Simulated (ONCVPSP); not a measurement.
# Pseudopotential generation for Ho (part 1 of 2)

System: holmium (Ho, Z = 67), core [Kr] 4d10, reference valence 4f10 5s2 5p6 5d1 6s2, valence charge 21.
Method: ONCV potential, PBEsol, scalar-relativistic, made with ONCVPSP 4.0.1.

### The input
```
# ATOM AND REFERENCE CONFIGURATION
# atsym  z   nc   nv     iexc    psfile
  Ho 67.00    9    5  -116133      upf
#
#   n    l    f
    1    0    2.00
    2    0    2.00
    2    1    6.00
    3    0    2.00
    3    1    6.00
    3    2   10.00
    4    0    2.00
    4    1    6.00
    4    2   10.00
    4    3   10.00
    5    0    2.00
    5    1    6.00
    5    2    1.00
    6    0    2.00
#
# PSEUDOPOTENTIAL AND OPTIMIZATION
# lmax
    3
#
#   l,   rc,      ep,       ncon, nbas, qcut
    0    1.75    0.00    4    8    5.30
    1    2.35    0.00    4    8    4.80
    2    2.00    0.00    5    8    4.70
    3    0.90    0.00    4    9   18.30
#
# LOCAL POTENTIAL
# lloc, lpopt,  rc(5),   dvloc0
    4    1    0.80    4.00
#
# VANDERBILT-KLEINMAN-BYLANDER PROJECTORs
# l, nproj, debl
    0    2    0.90
    1    2    2.30
    2    2    1.65
    3    2    0.50
#
# MODEL CORE CHARGE
# icmod, fcfact, rcfact
    3    3.25    1.45
#
# LOG DERIVATIVE ANALYSIS
# epsh1, epsh2, depsh
   -4.00    5.00    0.02
#
# OUTPUT GRID
# rlmax, drl
    6.00    0.01
#
# TEST CONFIGURATIONS
# ncnf
    4
# nvcnf
#   n    l    f
    5
    4    3   11.00
    5    0    2.00
    5    1    6.00
    5    2    0.00
    6    0    2.00
#
    5
    4    3   11.00
    5    0    2.00
    5    1    6.00
    5    2    0.00
    6    0    1.00
#
    5
    4    3   11.00
    5    0    2.00
    5    1    6.00
    5    2    0.00
    6    0    0.00
#
    6
    4    3   11.00
    5    0    2.00
    5    1    6.00
    5    2    0.00
    6    0    0.00
    6    1    2.00
#
```

Command:
```bash
oncvpsp.x < Ho.dat > Ho.out
```

### Output (extracts)
```
ONCVPSP  (Optimized Norm-Conservinng Vanderbilt PSeudopotential)
scalar-relativistic version 4.0.1

#   n    l    f        energy (Ha)
    1    0    2.00    -2.0390461E+03
    2    0    2.00    -3.4129236E+02
    2    1    6.00    -3.0240107E+02
    3    0    2.00    -7.6447249E+01
    3    1    6.00    -6.4565462E+01
    3    2   10.00    -4.9487109E+01
    4    0    2.00    -1.5309408E+01
    4    1    6.00    -1.1394362E+01
    4    2   10.00    -6.1074013E+00
    4    3   10.00    -3.4509441E-01
    5    0    2.00    -2.0004873E+00
    5    1    6.00    -1.0712120E+00
    5    2    1.00    -8.1630999E-02
    6    0    2.00    -1.6016531E-01

Reference configufation results
  iterations    32
  all-electron total energy (Ha)   -1.26120775D+04

Begin loop to  construct optimized pseudo wave functions
and semi-local pseudopoentials for all angular momenta

Calculating optimized projector #   1

 for l=   0

    Fraction of norm inside rc  0.881322
    Optimizing pswf for qcut=   5.31 a_B^-1,  ecut=  14.08 Ha
    Residual kinetic energy error=  5.89D-04 Ha

    Energy error per electron        Cutoff
         Ha          eV             Ha
         0.01000     0.27211        9.99
         0.00100     0.02721       13.47
         0.00010     0.00272       48.16
         0.00001     0.00027       60.68

Calculating optimized projector #   2

 for l=   0

    Fraction of norm inside rc  0.040404
    Optimizing pswf for qcut=   5.31 a_B^-1,  ecut=  14.08 Ha
    Residual kinetic energy error=  1.98D-04 Ha

    Energy error per electron        Cutoff
         Ha          eV             Ha
         0.01000     0.27211        7.01
         0.00100     0.02721       11.69
         0.00010     0.00272       16.10
         0.00001     0.00027       40.56

   Wellstate for l =  1  n =  7
     eigenvalue =   1.2288
     asymptotic potential =   1.7288
     half-point radius =  4.3973

Calculating optimized projector #   1

 for l=   1

    Fraction of norm inside rc  0.934917
    Optimizing pswf for qcut=   4.79 a_B^-1,  ecut=  11.49 Ha
    Residual kinetic energy error=  3.44D-06 Ha

    Energy error per electron        Cutoff
         Ha          eV             Ha
         0.01000     0.27211        6.27
         0.00100     0.02721        8.14
         0.00010     0.00272        9.64
         0.00001     0.00027       11.28

Calculating optimized projector #   2

 for l=   1

    Fraction of norm inside rc  0.182270
    Optimizing pswf for qcut=   4.79 a_B^-1,  ecut=  11.49 Ha
    Residual kinetic energy error=  4.08D-05 Ha

    Energy error per electron        Cutoff
         Ha          eV             Ha
         0.01000     0.27211        6.04
         0.00100     0.02721        8.02
         0.00010     0.00272        9.68
         0.00001     0.00027       35.54

   Wellstate for l =  2  n =  7
     eigenvalue =   1.5684
     asymptotic potential =   2.0684
     half-point radius =  4.7535

Calculating optimized projector #   1

 for l=   2

    Fraction of norm inside rc  0.317427
    Optimizing pswf for qcut=   4.69 a_B^-1,  ecut=  11.02 Ha
    Residual kinetic energy error=  1.50D-04 Ha

    Energy error per electron        Cutoff
         Ha          eV             Ha
         0.01000     0.27211        6.63
         0.00100     0.02721        9.15
         0.00010     0.00272       11.58
         0.00001     0.00027       20.20

Calculating optimized projector #   2

 for l=   2

    Fraction of norm inside rc  0.115005
    Optimizing pswf for qcut=   4.69 a_B^-1,  ecut=  11.02 Ha
    Residual kinetic energy error=  6.09D-04 Ha

    Energy error per electron        Cutoff
         Ha          eV             Ha
         0.01000     0.27211        8.03
         0.00100     0.02721       10.51
         0.00010     0.00272       12.74
         0.00001     0.00027       20.61

   Wellstate for l =  3  n =  5
     eigenvalue =   0.1549
     asymptotic potential =   0.6549
     half-point radius = 16.0374

Calculating optimized projector #   1

 for l=   3

    Fraction of norm inside rc  0.693568
    Optimizing pswf for qcut=  18.28 a_B^-1,  ecut= 167.05 Ha
    Residual kinetic energy error=  4.10D-05 Ha

    Energy error per electron        Cutoff
         Ha          eV             Ha
         0.01000     0.27211      130.09
         0.00100     0.02721      146.44
         0.00010     0.00272      160.60
         0.00001     0.00027      384.99

Calculating optimized projector #   2

 for l=   3

    Fraction of norm inside rc  0.001118
    Optimizing pswf for qcut=  18.28 a_B^-1,  ecut= 167.05 Ha
    Residual kinetic energy error=  7.88D-08 Ha

    Energy error per electron        Cutoff
         Ha          eV             Ha
         0.01000     0.27211       45.34
         0.00100     0.02721       86.50
         0.00010     0.00272      115.01
         0.00001     0.00027      136.81

Construct Vanderbilt / Kleinmman-Bylander projectors

B matrix Hermiticity error, ll=   0
   1   2    1.7181E-04

  Orthonormal projector coefficients  1.7759E+01  1.9024E+00

B matrix Hermiticity error, ll=   1
   1   2   -2.4152E-04

  Orthonormal projector coefficients  1.1494E+01  8.1350E-01

B matrix Hermiticity error, ll=   2
   1   2   -1.0033E-04

  Orthonormal projector coefficients  7.9858E+00  5.8276E-01

B matrix Hermiticity error, ll=   3
   1   2    1.5391E-05

  Orthonormal projector coefficients -3.3667E+01 -9.7807E+00

Model core correction analysis
  based on d2Exc/dn_idn_j

d2excae - all-electron derivatives

   -2.065388D-02   -1.210962D-02   -9.010616D-03   -2.784867D-03
   -1.059092D-03
   -1.210940D-02   -2.577377D-02   -2.260723D-02   -7.741625D-03
   -1.517250D-03
   -9.010449D-03   -2.260721D-02   -2.303085D-02   -1.138362D-02
   -2.831149D-03
   -2.784774D-03   -7.741563D-03   -1.138346D-02   -1.787696D-02
   -1.677044D-02
   -1.059012D-03   -1.517139D-03   -2.830795D-03   -1.676483D-02
   -2.576874D-02

d2excps - pseudofunction derivatives with no core correction

   -4.464759D-02   -1.907541D-02   -1.323680D-02   -3.064443D-03
   -1.638652D-03
   -1.907545D-02   -2.588224D-02   -2.300925D-02   -8.120989D-03
   -1.542214D-03
   -1.323678D-02   -2.300928D-02   -2.294194D-02   -1.148892D-02
   -2.920418D-03
   -3.064362D-03   -8.120948D-03   -1.148874D-02   -1.797746D-02
   -1.678837D-02
   -1.638599D-03   -1.542108D-03   -2.920066D-03   -1.678277D-02
   -2.577204D-02

rms 2nd derivative error    5.329082E-03

rmatch, rhocmatch    0.8233   19.0342

Teter function model core charge with specified parameters

d2excps - pseudofunction derivatives with core correction

   -3.286627D-02   -1.478568D-02   -1.070659D-02   -2.792096D-03
   -1.289176D-03
   -1.478560D-02   -2.242874D-02   -2.056821D-02   -7.777884D-03
   -1.308703D-03
   -1.070649D-02   -2.056815D-02   -2.124935D-02   -1.126343D-02
   -2.756326D-03
   -2.792004D-03   -7.777813D-03   -1.126324D-02   -1.796240D-02
   -1.676455D-02
   -1.289101D-03   -1.308578D-03   -2.755970D-03   -1.675895D-02
   -2.575478D-02

rms 2nd derivative error    2.772293E-03

Pseudoatom total energy -169.658589

Diagnostic tests using Vanderbilt-Kleinman-Bylander pseudopotentials
  1 or more projectors used as specified by nproj input data

   l    rcore       rmatch      e in        delta e   norm test  slope test

   0   1.7600270   1.8134652  -2.0004873   0.0000004   1.0001708   1.0001738
   0   1.7600270   1.8134652  -0.1601653   0.0000030   1.0000446   1.0000380

   1   2.3595022   2.4311418  -1.0712120  -0.0000002   1.0000827   1.0000826
   1   2.3595022   2.4311418   1.2287880   0.0000164   1.0001894   1.0001894

   2   2.0075895   2.0685442  -0.0816310   0.0000021   1.0000350   1.0000450
   2   2.0075895   2.0685442   1.5683690   0.0000034   1.0002651   1.0002651

   3   0.9006281   0.9279731  -0.3450944   0.0000637   1.0003899   1.0003071
   3   0.9006281   0.9279731   0.1549056   0.0000036   1.0005845   1.0005845

 Testing for bound ghosts
   n   l    E NL Schr. Eq   E Basis Diag.   E Cutoff

       0                       -4.655126     85.10  WARNING - GHOST(-)
   1   0       -2.000487       -2.000478     85.10
   2   0       -0.160162       -0.076828     85.10

   2   1       -1.071212       -1.071191     54.68

   3   2       -0.081629       -0.067403     85.19

   4   3       -0.345031       -0.332158    608.25

 Testing for highly-localized positive-energy ghosts
       l    <radius>/rc     E Basis Diag.   E Cutoff

       1        0.382595        2.466384     54.68  WARNING - GHOST(+)

Test configuration 0

   n   l     f        eae           eps        diff
   1   0  2.0000-2039.04607935
   2   0  2.0000 -341.29236296
   2   1  6.0000 -302.40106949
   3   0  2.0000  -76.44724871
   3   1  6.0000  -64.56546229
   3   2 10.0000  -49.48710911
   4   0  2.0000  -15.30940750
   4   1  6.0000  -11.39436200
   4   2 10.0000   -6.10740131
   4   3 10.0000   -0.34509441   -0.34503076    6.37D-05
   5   0  2.0000   -2.00048733   -2.00048691    4.13D-07
   5   1  6.0000   -1.07121196   -1.07121216   -2.07D-07
   5   2  1.0000   -0.08163100   -0.08162889    2.11D-06
   6   0  2.0000   -0.16016531   -0.16016227    3.04D-06

    Total energies and differences
      AE_ref= -1.26120775D+04  AE_tst= -1.26120775D+04  dif=  0.00D+00
      PS_ref= -1.69658589D+02  PS_tst= -1.69658589D+02  dif= -3.72D-12
      PSP excitation error=  3.72D-12

Test configuration 1

   n   l     f        eae           eps        diff
   1   0  2.0000-2038.80403503
   2   0  2.0000 -341.03214247
   2   1  6.0000 -302.14351734
   3   0  2.0000  -76.15911824
   3   1  6.0000  -64.27786942
   3   2 10.0000  -49.20226598
   4   0  2.0000  -15.03288022
   4   1  6.0000  -11.12297177
   4   2 10.0000   -5.84431342
   4   3 11.0000   -0.11716342   -0.11734910   -1.86D-04
   5   0  2.0000   -1.85287174   -1.85048563    2.39D-03
   5   1  6.0000   -0.95171319   -0.95120030    5.13D-04
   6   0  2.0000   -0.13988634   -0.13982296    6.34D-05

    Total energies and differences
      AE_ref= -1.26120775D+04  AE_tst= -1.26122482D+04  dif= -1.71D-01
      PS_ref= -1.69658589D+02  PS_tst= -1.69825768D+02  dif= -1.67D-01
      PSP excitation error= -3.51D-03

Test configuration 2

   n   l     f        eae           eps        diff
   1   0  2.0000-2039.04438401
   2   0  2.0000 -341.27146342
   2   1  6.0000 -302.38297430
   3   0  2.0000  -76.39710232
   3   1  6.0000  -64.51588035
   3   2 10.0000  -49.44040115
   4   0  2.0000  -15.27140139
   4   1  6.0000  -11.36169726
   4   2 10.0000   -6.08333050
   4   3 11.0000   -0.35670689   -0.35685961   -1.53D-04
   5   0  2.0000   -2.09512120   -2.09243368    2.69D-03
   5   1  6.0000   -1.19339081   -1.19263068    7.60D-04
   6   0  1.0000   -0.32856228   -0.32837233    1.90D-04

    Total energies and differences
      AE_ref= -1.26120775D+04  AE_tst= -1.26120151D+04  dif=  6.24D-02
      PS_ref= -1.69658589D+02  PS_tst= -1.69593389D+02  dif=  6.52D-02
      PSP excitation error= -2.80D-03

Test configuration 3

   n   l     f        eae           eps        diff
   1   0  2.0000-2039.32577352
   2   0  2.0000 -341.55095670
   2   1  6.0000 -302.66266792
   3   0  2.0000  -76.67443656
   3   1  6.0000  -64.79325379
   3   2 10.0000  -49.71797017
   4   0  2.0000  -15.54956287
   4   1  6.0000  -11.64016557
   4   2 10.0000   -6.36222479
   4   3 11.0000   -0.63602049   -0.63623451   -2.14D-04
   5   0  2.0000   -2.37802620   -2.37491888    3.11D-03
   5   1  6.0000   -1.47415241   -1.47304378    1.11D-03

    Total energies and differences
      AE_ref= -1.26120775D+04  AE_tst= -1.26115851D+04  dif=  4.92D-01
      PS_ref= -1.69658589D+02  PS_tst= -1.69163643D+02  dif=  4.95D-01
      PSP excitation error= -2.57D-03

Test configuration 4

   n   l     f        eae           eps        diff
   1   0  2.0000-2038.90815547
   2   0  2.0000 -341.13517691
   2   1  6.0000 -302.24664016
   3   0  2.0000  -76.26071296
   3   1  6.0000  -64.37948608
   3   2 10.0000  -49.30403685
   4   0  2.0000  -15.13532720
   4   1  6.0000  -11.22567896
   4   2 10.0000   -5.94740068
   4   3 11.0000   -0.22097791   -0.22109002   -1.12D-04
   5   0  2.0000   -1.96079017   -1.95764348    3.15D-03
   5   1  6.0000   -1.05823534   -1.05699868    1.24D-03
   6   1  2.0000   -0.08458980   -0.08458950    2.96D-07

    Total energies and differences
      AE_ref= -1.26120775D+04  AE_tst= -1.26120397D+04  dif=  3.78D-02
      PS_ref= -1.69658589D+02  PS_tst= -1.69618169D+02  dif=  4.04D-02
      PSP excitation error= -2.59D-03
```

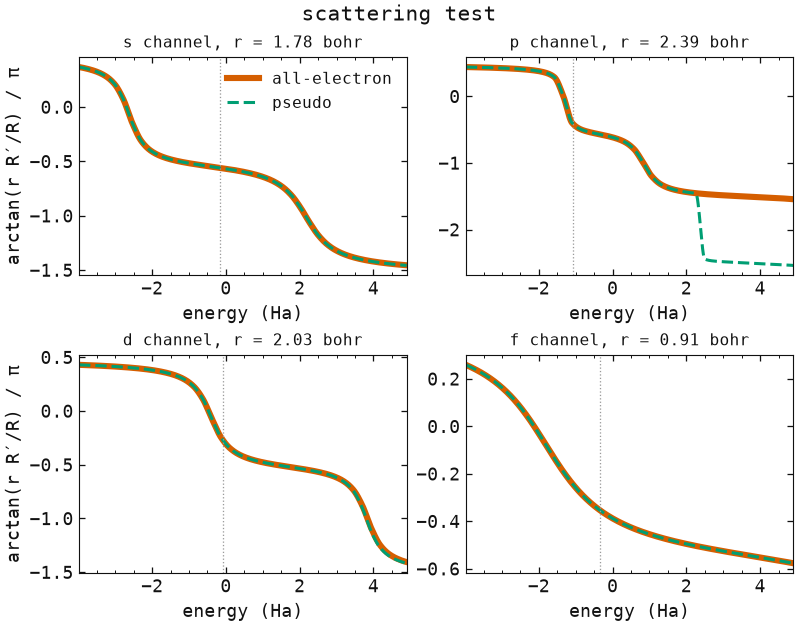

Fig. 1: Unwrapped phase arctan(r R′/R) in units of π against energy, all-electron (solid) and pseudo (dashed); the pseudo phase is matched to the all-electron one at the reference energy. Here R(r) is the radial function. A near-vertical step is a level narrower than the spacing of the points behind the curves. The dotted line marks the reference energy of the channel.

- Range over which the phases agree within 0.05 rad: s: over the whole range drawn; p: up to about 2.4 Ha; d: up to about 3.6 Ha; f: over the whole range drawn.
- Ghost states: Going away from the reference energies, the phases part by more than π/2 in: p at about 2.4 Ha (above its reference energy, pseudo phase lower, at the flagged ghost). Such a step is either a state that only one of the two atoms has or an ordinary level shifted in energy. The separate test gives: GHOST(-) flagged for s at -126.7 eV; GHOST(+) flagged for p at 67.1 eV. The bound ghosts lie below the range of the plot.

(Continued in part 2.) Outcome of the run: generated, with a ghost state.

Time and hardware: the ONCVPSP run behind this took 11 s (wall time) on one thread (processor not recorded).
